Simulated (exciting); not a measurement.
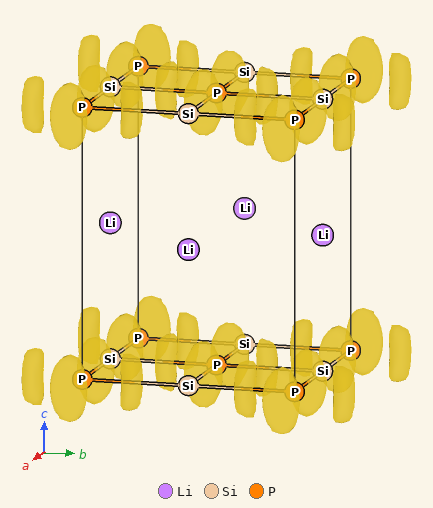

Figure 1: LiSiP. Isosurface of the ELF at 0.8 (yellow), seen slightly off an axis. Core shells and regions of very low density are left out. Sticks mark near contacts.

Space group Cmmm; a generated structure, not necessarily the stable one.

Level of theory: Kohn-Sham DFT of a periodic cell, PBE, all-electron LAPW+lo, shipped species files (exciting).

```cif
data_structure
_symmetry_space_group_name_H-M 'P 1'
_symmetry_Int_Tables_number 1
_cell_length_a 4.0577
_cell_length_b 4.3198
_cell_length_c 5.4450
_cell_angle_alpha 90.000
_cell_angle_beta 90.000
_cell_angle_gamma 90.000
_cell_volume 95.44
loop_
_atom_site_label
_atom_site_type_symbol
_atom_site_fract_x
_atom_site_fract_y
_atom_site_fract_z
_atom_site_occupancy
Li1 Li 0.00000 0.50000 0.50000 1
Li2 Li 0.50000 0.00000 0.50000 1
Si1 Si 0.00000 0.50000 0.00000 1
Si2 Si 0.50000 0.00000 0.00000 1
P1 P 0.00000 0.00000 0.00000 1
P2 P 0.50000 0.50000 0.00000 1
```

Q: What do the ELF domains correspond to?

A: The ELF exceeds this value in eight regions between bonded P–Si atoms (shared pairs), counted in one cell of 6 atoms. Regions shared between cells count once.

Values along some short contacts:
Si–P (2.03 Å): the ELF peaks at about 0.90 between the atoms (a covalent bond). Li–Si (2.72 Å): the ELF peaks at about 0.80 in the valence shell of Si, 1.1 Å from its nucleus, and is about 0.70 at the midpoint.

Timing: the PBE single point behind this (3 atoms in its input) took 78 s (wall time) on one thread of Arm Neoverse V2. Command: `OMP_NUM_THREADS=1 exciting_smp`. The host was shared with other jobs.
